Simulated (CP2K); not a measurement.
**Core excitations of acetylacetone enol**

Where do the core excitations of acetylacetone enol lie (C K edge), and which settings decide that?

Method: linear-response TDDFT with core-valence separation, all-electron GAPW, in CP2K 2026.2.

## (1) The starting structure

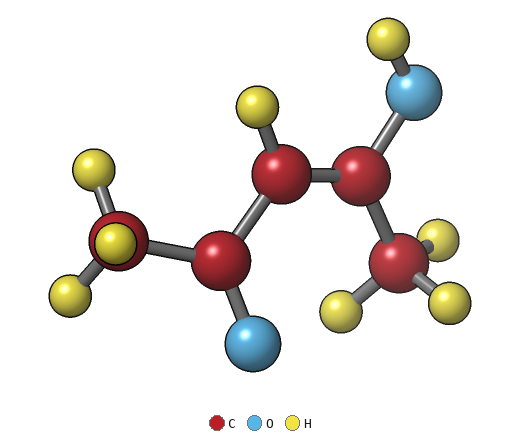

The starting structure, seen tilted (carbon red, oxygen blue, hydrogen yellow).

Bond lengths: C1–C2 1.506 Å, C2–O3 1.227 Å, C2–C4 1.493 Å, C4–C5 1.343 Å, C5–C6 1.501 Å, C5–O7 1.386 Å, C1–H8 1.093 Å, C1–H9 1.094 Å, C1–H10 1.094 Å, C4–H11 1.084 Å, C6–H12 1.096 Å, C6–H13 1.094 Å, C6–H14 1.094 Å, O7–H15 0.972 Å. Angles: C1–C2–O3 121.2°, C1–C2–C4 116.5°, O3–C2–C4 122.2°, C2–C1–H8 109.4°, C2–C1–H9 111.0°, C2–C1–H10 109.2°, H8–C1–H9 109.5°, H8–C1–H10 109.9°, H9–C1–H10 107.8°, C2–C4–C5 124.5°, C2–C4–H11 114.7°, C5–C4–H11 120.8°, C4–C5–C6 125.9°, C4–C5–O7 120.9°.

## (2) Relaxing the start structure

The start structure is a rough guess, built from the bonding pattern.

run.inp

```
&GLOBAL
  PROJECT mol
  RUN_TYPE GEO_OPT
  PRINT_LEVEL LOW
  PREFERRED_DIAG_LIBRARY SCALAPACK
&END GLOBAL
&MOTION
  &GEO_OPT
    OPTIMIZER BFGS
    MAX_ITER 60
    MAX_FORCE 6.0E-4
    MAX_DR 6.0E-3
    RMS_DR 3.0E-3
  &END GEO_OPT
&END MOTION
&FORCE_EVAL
  &DFT
    BASIS_SET_FILE_NAME BASIS_MOLOPT_UZH
    POTENTIAL_FILE_NAME POTENTIAL_UZH
    CHARGE 0
    &MGRID
      CUTOFF 320
      REL_CUTOFF 40
    &END MGRID
    &SCF
      EPS_SCF 1.0E-6
      MAX_SCF 60
    &END SCF
    &XC
      &XC_FUNCTIONAL PBE
      &END XC_FUNCTIONAL
    &END XC
  &END DFT
  &SUBSYS
    &CELL
      ABC 14 14 14
      PERIODIC XYZ
    &END CELL
    &TOPOLOGY
      &CENTER_COORDINATES
      &END CENTER_COORDINATES
    &END TOPOLOGY
    &COORD
      C     2.472000   -0.129800    0.310900
      C     1.078600   -0.476400   -0.143600
      O     0.794100   -1.612300   -0.511400
      C     0.088300    0.640200   -0.169400
      C    -1.244200    0.476900   -0.135800
      C    -1.968300   -0.831800   -0.009300
      O    -2.097100    1.567700   -0.184900
      H     3.109900    0.026900   -0.562400
      H     2.470100    0.773100    0.927900
      H     2.866000   -0.949500    0.918400
      H     0.524600    1.631200   -0.215900
      H    -2.940500   -0.684000    0.474300
      H    -2.146100   -1.264800   -0.998300
      H    -1.423200   -1.551200    0.608300
      H    -1.584300    2.383700   -0.308600
    &END COORD
    &KIND C
      BASIS_SET TZV2P-MOLOPT-PBE-GTH-q4
      POTENTIAL GTH-PBE-q4
    &END KIND
    &KIND O
      BASIS_SET TZV2P-MOLOPT-PBE-GTH-q6
      POTENTIAL GTH-PBE-q6
    &END KIND
    &KIND H
      BASIS_SET TZV2P-MOLOPT-PBE-GTH-q1
      POTENTIAL GTH-PBE-q1
    &END KIND
  &END SUBSYS
&END FORCE_EVAL
```

The run is started by

```sh
OMP_NUM_THREADS=2 cp2k.psmp -i run.inp -o run.out
```

Numbers of over 12 decimals in the logs are rounded to 6 here.

Output:

```text
 [... set-up and first SCF ...]
    17 DIIS/Diag.  0.21E-05    1.1     0.00000087       -65.2355845817 -4.19E-12
  *** SCF run converged in    17 steps ***
  Electronic density on regular grids:        -39.9999999933        0.0000000067
  Core density on regular grids:               39.9999999976       -0.0000000024
  Total charge density on r-space grids:        0.0000000043
  Total charge density g-space grids:           0.0000000043
  Overlap energy of the core charge distribution:               3.21144e-06
[...]
Total charge density on r-space grids:        0.0000000286
  Total charge density g-space grids:           0.0000000286
  Overlap energy of the core charge distribution:               2.63762e-06
  Self energy of the core charge distribution:               -160.992344
  Core Hamiltonian energy:                                     48.540325
  Hartree energy:                                              65.770263
  Exchange-correlation energy:                                -18.559319
  Total energy:                                               -65.241073
 ENERGY| Total FORCE_EVAL ( QS ) energy [hartree]            -65.241073
```

The job ended after 15 min (2 threads of Arm Neoverse V2, shared host; peak memory 1.6 GiB; 27 min of CPU time).

The optimisation converged. Bond lengths (Å): C1–C2 1.521, C2–O3 1.239, C2–C4 1.465, C4–C5 1.362, C5–C6 1.488, C5–O7 1.365, C–H 1.092 to 1.101, O–H 0.977.

## (3) C K edge, PBEh(45%), aug-cc-pVDZ

One atom of each bonding pattern is excited: C1 (bonded to C and 3 H), C2 (bonded to 2 C and O), C4 (bonded to 2 C and H), C5 (bonded to 2 C and O) and C6 (bonded to C and 3 H).

run.inp

```
&GLOBAL
  PROJECT mol
  RUN_TYPE ENERGY
  PRINT_LEVEL LOW
  PREFERRED_DIAG_LIBRARY SCALAPACK
&END GLOBAL
&FORCE_EVAL
  &DFT
    BASIS_SET_FILE_NAME EMSL_BASIS_SETS
    POTENTIAL_FILE_NAME POTENTIAL
    AUTO_BASIS RI_XAS MEDIUM
    CHARGE 0
    &MGRID
      CUTOFF 300
      REL_CUTOFF 50
      NGRIDS 5
    &END MGRID
    &QS
      METHOD GAPW
    &END QS
    &POISSON
      PERIODIC NONE
      PSOLVER WAVELET
    &END POISSON
    &SCF
      SCF_GUESS ATOMIC
      EPS_SCF 1.0E-07
      MAX_SCF 60
    &END SCF
    &XC
      &XC_FUNCTIONAL
        &HYB_GGA_XC_PBEH
          _BETA 0.45
        &END HYB_GGA_XC_PBEH
      &END XC_FUNCTIONAL
      &HF
        FRACTION 0.45
        &MEMORY
          MAX_MEMORY 6000
        &END MEMORY
      &END HF
    &END XC
    &XAS_TDP
      &DONOR_STATES
        DEFINE_EXCITED BY_INDEX
        ATOM_LIST 1 2 4 5 6
        STATE_TYPES 1s 1s 1s 1s 1s
        N_SEARCH 7
        LOCALIZE
      &END DONOR_STATES
      TAMM_DANCOFF T
      N_EXCITED 30
      GRID C 150 200
      &KERNEL
        RI_REGION 3
        &XC_FUNCTIONAL
          &HYB_GGA_XC_PBEH
            _BETA 0.45
          &END HYB_GGA_XC_PBEH
        &END XC_FUNCTIONAL
        &EXACT_EXCHANGE
          FRACTION 0.45
        &END EXACT_EXCHANGE
      &END KERNEL
    &END XAS_TDP
    &LOCALIZE
    &END LOCALIZE
  &END DFT
  &SUBSYS
    &CELL
      ABC 14 14 14
      PERIODIC NONE
    &END CELL
    &TOPOLOGY
      &CENTER_COORDINATES
      &END CENTER_COORDINATES
    &END TOPOLOGY
    &COORD
      C     2.527231   -0.075637    0.217589
      C     1.082209   -0.499185    0.002561
      O     0.802134   -1.686629   -0.215062
      C     0.090331    0.576459    0.070137
      C    -1.257463    0.422014   -0.047741
      C    -2.021333   -0.833844   -0.281006
      O    -2.098298    1.492851    0.048062
      H     2.846147    0.603202   -0.587565
      H     2.637490    0.473809    1.164108
      H     3.174475   -0.958854    0.224438
      H     0.473864    1.585925    0.246931
      H    -2.793639   -0.938138    0.494686
      H    -2.545556   -0.767055   -1.246461
      H    -1.349825   -1.695162   -0.282258
      H    -1.567766    2.300243    0.191582
    &END COORD
    &KIND C
      BASIS_SET aug-cc-pVDZ
      POTENTIAL ALL
    &END KIND
    &KIND O
      BASIS_SET aug-cc-pVDZ
      POTENTIAL ALL
    &END KIND
    &KIND H
      BASIS_SET aug-cc-pVDZ
      POTENTIAL ALL
    &END KIND
  &END SUBSYS
&END FORCE_EVAL
```

Output:

```text
[banner, memory and clock lines left out]
 [... set-up lines ...]
 [... banner ...]
 TOTAL NUMBERS AND MAXIMUM NUMBERS
  Total number of            - Atomic kinds:                                   3
                             - Atoms:                                         15
                             - Shell sets:                                    96
                             - Shells:                                       103
                             - Primitive Cartesian functions:                175
                             - Cartesian basis functions:                    247
                             - Spherical basis functions:                    233
  Maximum angular momentum of the orbital basis functions:                     2
 SCF PARAMETERS         Density guess:                                    ATOMIC
                        max_scf:                                              60
                        max_scf_history:                                       0
                        max_diis:                                              4
                        eps_scf:                                        1.00E-07
                        eps_scf_history:                                0.00E+00
                        eps_diis:                                       1.00E-01
                        eps_eigval:                                     1.00E-05
                        level_shift [a.u.]:                             0.000000
                        Mixing method:                           DIRECT_P_MIXING
                        No outer SCF
 Extrapolation method: initial_guess
 Number of electrons:                                                         54
 Number of occupied orbitals:                                                 27
 Number of molecular orbitals:                                                27
 Number of orbital functions:                                                233
 Number of independent orbital functions:                                    233
 SCF WAVEFUNCTION OPTIMIZATION
  Step     Update method      Time    Convergence         Total energy    Change
     1 P_Mix/Diag. 0.40E+00   21.5     2.27183445      -347.2079815284 -3.47E+02
     2 P_Mix/Diag. 0.40E+00    3.9     1.31609521      -346.2556487456  9.52E-01
     3 P_Mix/Diag. 0.40E+00    3.9     0.79221139      -345.8403608998  4.15E-01
     4 P_Mix/Diag. 0.40E+00    3.9     0.46077352      -345.6521215879  1.88E-01
     5 P_Mix/Diag. 0.40E+00    3.8     0.26064623      -345.5619568067  9.02E-02
     6 P_Mix/Diag. 0.40E+00    3.8     0.14243247      -345.5163355297  4.56E-02
     7 P_Mix/Diag. 0.40E+00    3.9     0.07440835      -345.4921294361  2.42E-02
     8 DIIS/Diag.  0.20E-02    3.9     0.06342131      -345.4787962321  1.33E-02
     9 DIIS/Diag.  0.45E-03    3.8     0.00036727      -345.4606352279  1.82E-02
    10 DIIS/Diag.  0.34E-03    3.8     0.00135812      -345.4606355454 -3.17E-07
    11 DIIS/Diag.  0.39E-03    3.9     0.00056078      -345.4606356511 -1.06E-07
    12 DIIS/Diag.  0.23E-04    3.8     0.00006642      -345.4606357279 -7.68E-08
    13 DIIS/Diag.  0.64E-05    3.8     0.00000820      -345.4606357288 -9.03E-10
    14 DIIS/Diag.  0.34E-05    3.8     0.00000396      -345.4606357288 -5.02E-11
    15 DIIS/Diag.  0.19E-05    3.9     0.00000176      -345.4606357288 -8.24E-12
    16 DIIS/Diag.  0.20E-06    3.9     0.00000052      -345.4606357288 -2.10E-12
    17 DIIS/Diag.  0.64E-07    3.9     0.00000020      -345.4606357288 -2.27E-13
    18 DIIS/Diag.  0.80E-07    3.9     0.00000005      -345.4606357288 -5.68E-14
  *** SCF run converged in    18 steps ***
  Electronic density on regular grids:        -40.9519868346       13.0480131654
  Core density on regular grids:               54.0000000000       -0.0000000000
  Hard and soft densities (Lebedev):         -280.7044739980     -267.6564601443
  Total Rho_soft + Rho1_hard - Rho1_soft      -54.0000006882
  Total charge density (r-space):              -0.0000006882
  Total Rho_soft + Rho0_soft (g-space):        -0.0000007856
  Overlap energy of the core charge distribution:               9.08425e-06
  Self energy of the core charge distribution:               -302.667765
  Core Hamiltonian energy:                                    -45.792377
  Hartree energy:                                             106.180383
  Exchange-correlation energy:                                -11.313676
  Hartree-Fock Exchange energy:                               -20.322264
  GAPW| Exc from hard and soft atomic rho1:                   -15.247117
  GAPW| local Eh = 1 center integrals:                        -56.297829
  Total energy:                                              -345.460636
  !===========================================================================!
  !                              XAS TDP                                      !
  !    Starting TDDFPT driven X-rays absorption spectroscopy calculations     !
  !===========================================================================!
  # Create and initialize the XAS_TDP environment
 LOCALIZE| The spread relative to a set of orbitals is computed
 LOCALIZE| Orbitals to be localized: Those with index between          1 and        7
 LOCALIZE| Spread defined by the Berry phase operator
[...]
[... set-up lines ...]
  XAS_TDP| Exact Exchange Kernel: Yes
  EXACT_EXCHANGE| Scale: 0.450
  EXACT_EXCHANGE| Potential : Coulomb
  EXACT_EXCHANGE| EPS_SCREENING: 1.0E-08
  XAS_TDP| Overlap matrix occupation:  1.00
  # Localizing core orbitals for better identification
    Spread Functional     sum_in -w_i ln(|z_in|^2)    sum_in w_i(1-|z_in|^2)
                          sum_in w_i(1-|z_in|^2)/n
    Initial Spread (Berry) :                 0.6041376188        0.6036192342
                                             0.0862313192
    Localization by iterative Jacobi rotation
    Localization  for spin   1 converged in      2 iterations
    Spread Functional     sum_in -w_i ln(|z_in|^2)    sum_in w_i(1-|z_in|^2)
                          sum_in w_i(1-|z_in|^2)/n
    Total Spread (Berry) :                   0.5991437738        0.5986348651
                                             0.0855192664
  # Diagonalize localized MOs wrt the KS matrix in the subspace of each excited
    atom for better donor state identification.
  # Assign the relevant subset of the    7  lowest energy MOs to excited atoms
                    Associated    Associated        Distance to   MO spread (Ang^2)
  Spin  MO index    atom index     atom kind    MO center (Ang)   -w_i ln(|z_ij|^2)
     1         3             5             C          1.233E-04           2.755E-02
     1         4             2             C          7.476E-05           2.755E-02
     1         5             4             C          2.187E-05           2.758E-02
     1         6             1             C          2.146E-05           2.757E-02
     1         7             6             C          3.637E-05           2.757E-02
  # Integrating the xc kernel on the atomic grids ...
      Excited atom, natoms in RI_REGION:
                 1                    8
                 2                   10
                 4                   12
                 5                   11
                 6                    8
  # Computing the RI 3-center Coulomb integrals ...
  # Computing the RI 3-center Exchange integrals for batch    1(/   3) of 2 atoms of kind: C
  # Start of calculations for donor state of type 1s for atom   4 of kind C
    The following localized MO(s) have been associated with the donor state(s)
    based on the overlap with the components of a minimal STO basis:
                                             Spin   MO index     overlap(sum)
                                                1          5          0.98141
    The next best overlap for spin 1 is 0.00000 for MO with index    1
    Mulliken population analysis retricted to the associated MO(s) yields:
                                                  Spin  MO index     charge
                                                     1         5      0.980
    Calculations done:
    First singlet XAS excitation energy (eV):                281.212291
  # Start of calculations for donor state of type 1s for atom   5 of kind C
    The following localized MO(s) have been associated with the donor state(s)
    based on the overlap with the components of a minimal STO basis:
                                             Spin   MO index     overlap(sum)
                                                1          3          0.98536
    The next best overlap for spin 1 is 0.00000 for MO with index    1
    Mulliken population analysis retricted to the associated MO(s) yields:
                                                  Spin  MO index     charge
                                                     1         3      0.985
    Calculations done:
    First singlet XAS excitation energy (eV):                282.317363
  # Computing the RI 3-center Exchange integrals for batch    2(/   3) of 1 atoms of kind: C
  # Start of calculations for donor state of type 1s for atom   6 of kind C
    The following localized MO(s) have been associated with the donor state(s)
    based on the overlap with the components of a minimal STO basis:
                                             Spin   MO index     overlap(sum)
                                                1          7          0.98744
    The next best overlap for spin 1 is 0.00000 for MO with index    1
    Mulliken population analysis retricted to the associated MO(s) yields:
                                                  Spin  MO index     charge
                                                     1         7      0.987
    Calculations done:
    First singlet XAS excitation energy (eV):                282.330291
  # Computing the RI 3-center Exchange integrals for batch    3(/   3) of 2 atoms of kind: C
  # Start of calculations for donor state of type 1s for atom   1 of kind C
    The following localized MO(s) have been associated with the donor state(s)
    based on the overlap with the components of a minimal STO basis:
                                             Spin   MO index     overlap(sum)
                                                1          6          0.98816
    The next best overlap for spin 1 is 0.00000 for MO with index    1
    Mulliken population analysis retricted to the associated MO(s) yields:
                                                  Spin  MO index     charge
                                                     1         6      0.988
    Calculations done:
    First singlet XAS excitation energy (eV):                282.561578
  # Start of calculations for donor state of type 1s for atom   2 of kind C
    The following localized MO(s) have been associated with the donor state(s)
    based on the overlap with the components of a minimal STO basis:
                                             Spin   MO index     overlap(sum)
                                                1          4          0.98755
    The next best overlap for spin 1 is 0.00000 for MO with index    1
    Mulliken population analysis retricted to the associated MO(s) yields:
                                                  Spin  MO index     charge
                                                     1         4      0.987
    Calculations done:
    First singlet XAS excitation energy (eV):                282.001524
  !===========================================================================!
  !     End of TDDFPT driven X-rays absorption spectroscopy calculations      !
  !===========================================================================!
 ENERGY| Total FORCE_EVAL ( QS ) energy [hartree]           -345.460636
```

Run time: 1.9 min. Hardware: 2 threads; peak memory 2.9 GiB; 3.5 min of CPU time.

233 basis functions. The leading line of an atom is its first one with 35 % of the strongest within 2.5 eV of its lowest line over the strength cut. The first lines with a strength over 0.0015, states within 0.01 eV together:

| atom | energy (eV) | states | strength, one atom |
| --- | --- | --- | --- |
| C1 (bonded to C and 3 H) | 283.74 | 1 | 0.0070 |
|  | 284.35 | 1 | 0.0208 |
|  | 284.65 | 1 | 0.0078 |
|  | 285.00 | 1 | 0.0138 |
|  | 285.49 | 1 | 0.0062 |
|  | 286.08 | 1 | 0.0033 |
|  | 286.36 | 1 | 0.0030 |
| C2 (bonded to 2 C and O) | 282.00 | 1 | 0.0651 |
|  | 286.90 | 1 | 0.0074 |
|  | 287.34 | 1 | 0.0018 |
|  | 288.02 | 1 | 0.0037 |
|  | 288.05 | 1 | 0.0018 |
|  | 288.25 | 1 | 0.0039 |
|  | 289.20 | 1 | 0.0031 |
| C4 (bonded to 2 C and H) | 281.21 | 1 | 0.0176 |
|  | 283.53 | 1 | 0.0129 |
|  | 283.91 | 1 | 0.0250 |
|  | 284.82 | 1 | 0.0038 |
|  | 284.87 | 1 | 0.0041 |
|  | 285.19 | 1 | 0.0080 |
|  | 285.35 | 1 | 0.0038 |
| C5 (bonded to 2 C and O) | 282.32 | 1 | 0.0669 |
|  | 286.56 | 1 | 0.0032 |
|  | 287.46 | 1 | 0.0204 |
|  | 287.70 | 1 | 0.0021 |
|  | 288.02 | 1 | 0.0071 |
|  | 288.69 | 1 | 0.0022 |
|  | 289.09 | 1 | 0.0046 |
| C6 (bonded to C and 3 H) | 283.94 | 1 | 0.0043 |
|  | 284.56 | 1 | 0.0052 |
|  | 284.71 | 1 | 0.0189 |
|  | 285.18 | 1 | 0.0029 |
|  | 285.38 | 1 | 0.0078 |
|  | 285.59 | 1 | 0.0035 |
|  | 285.68 | 1 | 0.0037 |

On this uncorrected scale the thresholds (GW2X ionisation energy less its shift, from the run below) lie at C1 285.9, C2 288.4, C4 285.9, C5 288.7 and C6 285.8 eV; lines above them are discretised continuum.

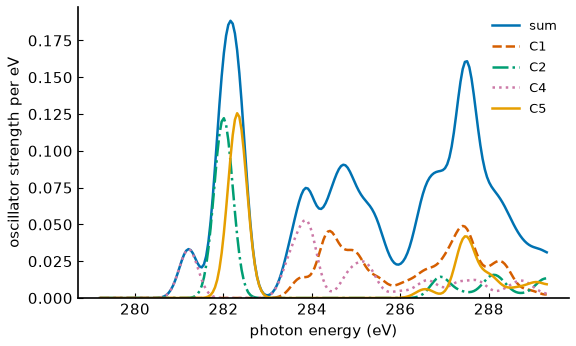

The C K spectrum of all atoms, Gaussian full width 0.5 eV.

(Part 1 of 2 ends here.)

[Banner, clock and machine lines of the logs are left out without a mark of their own.]

[Logs are printed without paths, hosts, clocks, repeated set-up lines and the standing remarks that a program may print on its own settings, such as how far it seeks lower states.]

[Hosts, paths, dates, database ids (printed as entryN), source tags and the programs' standing remarks are cut or masked in the printed files.]
